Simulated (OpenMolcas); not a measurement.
# Cl2 (chlorine): HF/cc-pVTZ

What is the vertical singlet–triplet gap of Cl2 (chlorine) at HF/cc-pVTZ? 

The calculation is run with OpenMolcas 26.06.

1 further run of the same task is left out (set aside as unsound or not needed).

## Step 1: The system as given

Cl2: 2 atoms, total charge 0, spin state singlet. SMILES: `ClCl`. The coordinates come from a PBE0-D4/def2-TZVP relaxation.

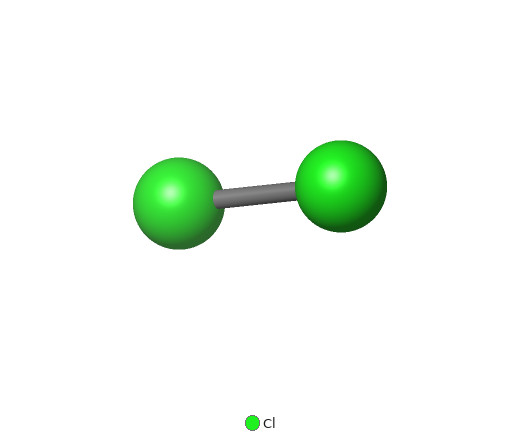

Viewed from a chosen angle; chlorine green.

## Step 2: Energy and forces at HF/cc-pVTZ

Input file job.input:

```
&GATEWAY
 BasLib = $CurrDir
 Coord
 2
 angstrom
 Cl       0.845690      -0.281600       0.433600
 Cl      -0.845690       0.281600      -0.433600
 Basis = cc-pVTZ
 Group = NoSym

&SEWARD

&SCF
 PrOrbitals = 1 1

&ALASKA
```

The basis set cc-pVTZ is read from a file made from the Basis Set Exchange's data (not shown).

The run is started by

```sh
$ export MOLCAS_MEM=1860
$ pymolcas job.input > job.log
```

Standard output, shortened:

```text
--- Start Module: gateway ---
[...]
--- Stop Module: gateway /rc=_RC_ALL_IS_WELL_ ---
[...]
      Basis functions           68
[...]
--- Start Module: scf ---
[...]
       Convergence after   9 Iterations
[...]
::    Total SCF energy                               -918.9987734960
[...]
      Total spin, S                                     0.0000000000
[...]
      Total electronic charge=   34.000000
      Total            charge=   -0.000000
[...]
      Dipole Moment (debye):
      Origin of the operator (angstrom)=   -0.0000    0.0000    0.0000
                   X= -5.7308E-14               Y=  1.1813E-14               Z=  3.1804E-14           Total=  6.6598E-14
      Quadrupole Moment (debye*angstrom):
[...]
--- Stop Module: scf /rc=_RC_ALL_IS_WELL_ ---
[...]
--- Start Module: alaska ---
[...]
 *              Molecular gradients               *
 **************************************************
  Irreducible representation: a
 ------------------------------------------------------------------------------------------
                              X                       Y                       Z
 ------------------------------------------------------------------------------------------
  CL1              -7.41304461712389E-04    2.46841438920953E-04   -3.80079715458947E-04
  CL2               7.41304461719494E-04   -2.46841438922729E-04    3.80079715458947E-04
 ------------------------------------------------------------------------------------------
--- Stop Module: alaska /rc=_RC_ALL_IS_WELL_ ---
[...]
```

Run time: 4.2 s. Hardware: 1 thread of Arm Neoverse V1, shared host; peak memory 0.41 GiB.

## Step 3: The triplet, same level

Input file job.inp:

```
&GATEWAY
BasLib = $CurrDir
Coord
2
angstrom
Cl       0.845690      -0.281600       0.433600
Cl      -0.845690       0.281600      -0.433600
Basis = cc-pVTZ
Group = NoSym
&SEWARD
&SCF
UHF
Spin = 3
PrOrbitals = 1 1
&ALASKA
```

The basis set cc-pVTZ is read from a file made from the Basis Set Exchange's data (not shown).

The run is started by

```sh
$ export MOLCAS_MEM=1860
$ pymolcas job.inp > job.log
```

Standard output, shortened:

```text
--- Start Module: gateway ---
[...]
--- Stop Module: gateway /rc=_RC_ALL_IS_WELL_ ---
[...]
      Basis functions           68
[...]
--- Start Module: scf ---
[...]
       Convergence after  20 Iterations
[...]
::    Total SCF energy                               -918.8844414123
[...]
      Total spin, S                                     1.0100744821
[...]
      Total electronic charge=   34.000000
      Total            charge=   -0.000000
[...]
      Dipole Moment (debye):
      Origin of the operator (angstrom)=   -0.0000    0.0000    0.0000
                   X= -1.1378E-13               Y=  1.8045E-14               Z=  7.2364E-14           Total=  1.3605E-13
      Quadrupole Moment (debye*angstrom):
[...]
--- Stop Module: scf /rc=_RC_ALL_IS_WELL_ ---
[...]
--- Start Module: alaska ---
[...]
 *              Molecular gradients               *
 **************************************************
  Irreducible representation: a
 ------------------------------------------------------------------------------------------
                              X                       Y                       Z
 ------------------------------------------------------------------------------------------
  CL1              -1.15990380838122E-01    3.86227710437694E-02   -5.94702895049011E-02
  CL2               1.15990380838136E-01   -3.86227710437641E-02    5.94702895049011E-02
 ------------------------------------------------------------------------------------------
--- Stop Module: alaska /rc=_RC_ALL_IS_WELL_ ---
[...]
```

Run time: 5.7 s. Hardware: 1 thread of Arm Neoverse V1, shared host; peak memory 0.41 GiB.

## Step 4: Summary of results

At HF/cc-pVTZ:

| quantity | value |
| --- | --- |
| singlet: total energy | -918.99877 Eh |
| singlet: dipole moment | 0.00 D |
| singlet: HOMO energy | -12.04 eV |
| singlet: LUMO energy | 1.21 eV |
| singlet: HOMO–LUMO gap | 13.24 eV |
| singlet: largest force on an atom | 0.045 eV/Å |
| triplet: total energy | -918.88444 Eh |
| triplet: dipole moment | 0.00 D |
| triplet: HOMO energy (highest over α and β) | -9.05 eV |
| triplet: LUMO energy (lowest over α and β) | -1.94 eV |
| triplet: ⟨S²⟩ | 2.030 |
| triplet: largest force on an atom | 6.991 eV/Å |
| vertical energy of the triplet above the singlet | 3.111 eV |

What this shows: At this shape the triplet lies 3.11 eV (72 kcal/mol) above the singlet.
